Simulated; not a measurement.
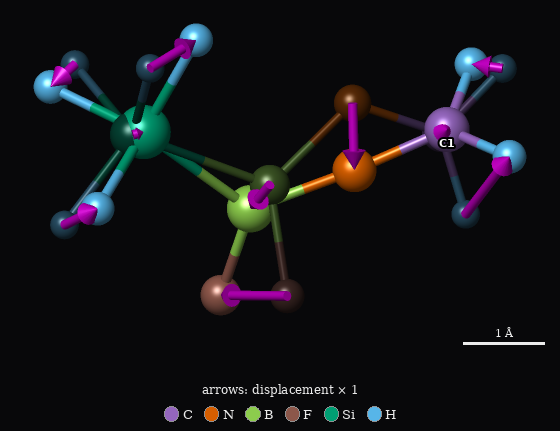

This is a relaxation of CH$_{5}$BFNSi (coarse preliminary run). The starting structure is drawn faded, the final one solid; purple arrows show the displacements, at their true length. The two geometries are superimposed by the best rigid fit.

A ball-and-stick model, seen at a tilt.

The start comes from a force field.

All numbers below come from RKS PBE-D4/def2-SVP.

Input
```yaml
crystal:
  periodic: [false, false, false]
  atoms:
    - {symbol: C, position_ang: [-1.167200, 1.228400, -1.464700]}
    - {symbol: N, position_ang: [-0.436700, 0.995500, -0.495900]}
    - {symbol: B, position_ang: [-0.108100, -0.417900, -0.123600]}
    - {symbol: F, position_ang: [-0.535700, -1.534400, -0.847700]}
    - {symbol: Si, position_ang: [1.117100, -0.740900, 1.370500]}
    - {symbol: H, position_ang: [-1.438300, 2.324800, -1.709900]}
    - {symbol: H, position_ang: [-1.638300, 0.495200, -2.082000]}
    - {symbol: H, position_ang: [1.348000, -2.163500, 1.557800]}
    - {symbol: H, position_ang: [0.528700, -0.147600, 2.650700]}
    - {symbol: H, position_ang: [2.413700, -0.090700, 1.147800]}
basis:
  gaussian: {orbitals: def2-SVP}
hamiltonian: {xc: pbe, dispersion: d4}
relax: {f_tol: 0.03, max_steps: 200}
```

Launched with:
```bash
dft run in.yaml --threads 4 --pin off --events-out ev --progress --plain --max-ram 10444MiB
```

Q: What did the optimiser do to the structure, and how much energy did it gain?

A: The energy falls by 1.026 eV in 18 accepted moves (20 points after the start). The largest force component goes from 3.1 to 0.0087 eV/Å. The line search rejected the trial steps at points 2, 19 of the run, counted from 0. H7 moves most after the best rigid fit: 1.49 Å. Largest moves by element: H 1.49 Å, F 1.46 Å, N 0.84 Å, B 0.62 Å, C 0.33 Å, Si 0.14 Å. Some distances before and after: N2–B3 1.498 → 1.377 Å, B3–Si5 1.959 → 2.039 Å, Si5–H8 1.453 → 1.509 Å, C1–H7 1.068 → 1.115 Å. Bond angles that change, for instance: C1–N2–B3 120.2° → 175.3°, F4–B3–Si5 117.0° → 121.2°, N2–C1–H7 125.8° → 121.9°. Among other motions, groups turn about B3–Si5 by about 60°. The run took 22 s on 4 threads of Arm Neoverse V2, with other jobs on the host.
